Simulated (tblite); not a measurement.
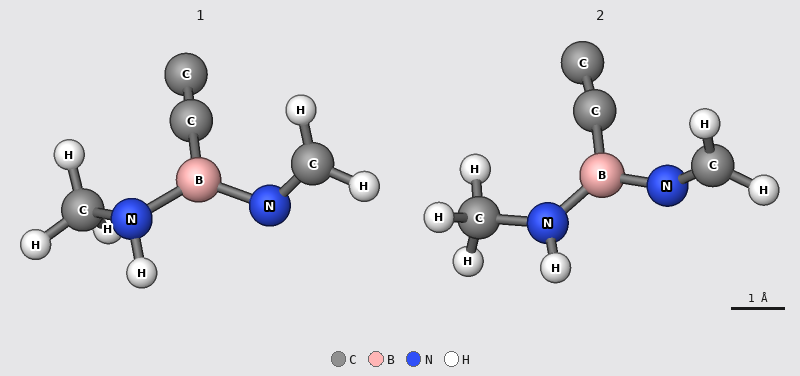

Two geometries of C$_{4}$H$_{6}$BN$_{2}$ (multiplicity 2), drawn at one scale. One is the start of a relaxation, the other its converged end. A ball-and-stick model, seen at a tilt.

Theory: GFN2-xTB geometry optimisation, gas phase in tblite 0.8.0. 

Which geometry has the lower energy?

Answer. Structure 2 is the relaxed one. An H atom moves most after the best rigid fit: 1.02 Å. By element the largest moves are H 1.02 Å, N 0.63 Å, B 0.27 Å, C 0.24 Å. Some distances before and after: B–N 1.544 → 1.396 Å, B–N 1.496 → 1.393 Å, H–N 1.059 → 1.009 Å, C–N 1.285 → 1.241 Å. Bond angles that change, for instance: B–N–C 118.8° → 148.0°, B–N–C 106.2° → 127.1°, B–N–H 110.4° → 119.4°. After 100 geometry steps the energy has fallen by 27.6 kcal/mol.

The GFN2-xTB geometry optimisation behind this (13 atoms in its input) needed 0.53 s (wall time) on one thread of Arm Neoverse V1, with a peak memory of 0.18 GiB. The host was shared, so the time is rough.
